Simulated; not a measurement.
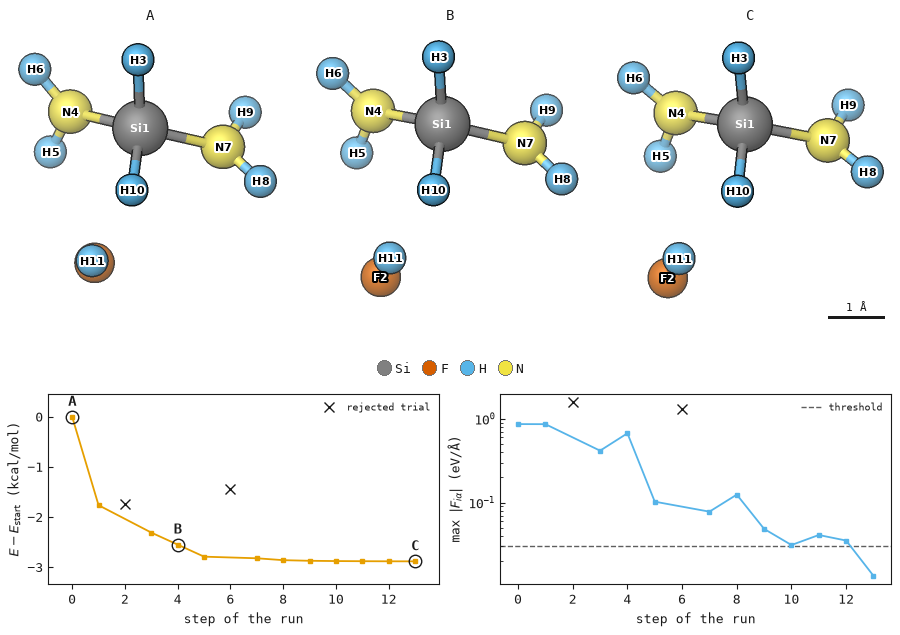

Frames of a relaxation of SiN2H7F, marked on the history of the run. The picture is a ball-and-stick view, seen face on.

The run was meant to prepare an end point of a later path (reaction) calculation, from a guessed geometry; whether the relaxed structure still is that end point isn't judged here.

All numbers below come from RKS PBE0/6-31G*.

The input:
```yaml
crystal:
  periodic: [false, false, false]
  atoms:
    - { symbol: Si, position_ang: [0.230388, -0.333944, -0.486941] }
    - { symbol: F, position_ang: [-1.042705, -0.146532, 2.006812] }
    - { symbol: H, position_ang: [1.254792, -0.100481, -1.555907] }
    - { symbol: "N", position_ang: [-0.477312, 1.21852, -0.337453] }
    - { symbol: H, position_ang: [-1.085675, 1.450357, 0.434169] }
    - { symbol: H, position_ang: [-0.055281, 2.017644, -0.783463] }
    - { symbol: "N", position_ang: [-0.924805, -1.563217, -0.801681] }
    - { symbol: H, position_ang: [-0.796935, -2.506818, -0.465007] }
    - { symbol: H, position_ang: [-1.570879, -1.503661, -1.575813] }
    - { symbol: H, position_ang: [0.991529, -0.871669, 0.660675] }
    - { symbol: H, position_ang: [-0.137718, -0.360898, 2.045608] }
basis:
  gaussian: { orbitals: "6-31G*" }
hamiltonian:
  xc: pbe0
relax:
  f_tol: 0.03
  max_steps: 50
```

Launched with:
```bash
dft run input.yaml --threads 1 --pin off --max-ram 2048MiB --backend cpu --events-out ev --progress --plain --runs-dir out
```

### Describe the path.

The largest move after the best rigid fit is that of F2, 0.56 Å. Largest moves by element: F 0.56 Å, H 0.25 Å, N 0.14 Å, Si 0.11 Å. Near-neighbour distances that change, for instance: Si1–H10 1.478 → 1.510 Å, Si1–H3 1.499 → 1.494 Å, F2–H11 0.931 → 0.935 Å. Among the angles between lasting bonds that change: N4–Si1–H10 118.3° → 115.4°, H3–Si1–N4 101.7° → 104.2°, N4–Si1–N7 112.8° → 110.4°. The energy falls by 2.88 kcal/mol in 11 accepted moves (13 points after the start). The largest force component goes from 0.86 to 0.013 eV/Å. The line search rejected the trial steps at points 2, 6 of the run, counted from 0. From step 0 to 4: F2 moves most (0.36 Å), energy −2.55 kcal/mol. From step 4 to 13: F2 moves most (0.23 Å), energy −0.33 kcal/mol.

The PBE0/6-31G* relaxation behind this (11 atoms in its input) took 48 s of wall time on one thread of Arm Neoverse V2, with a peak memory of 0.15 GiB. The host was shared, so the time is rough. The program was a development build.
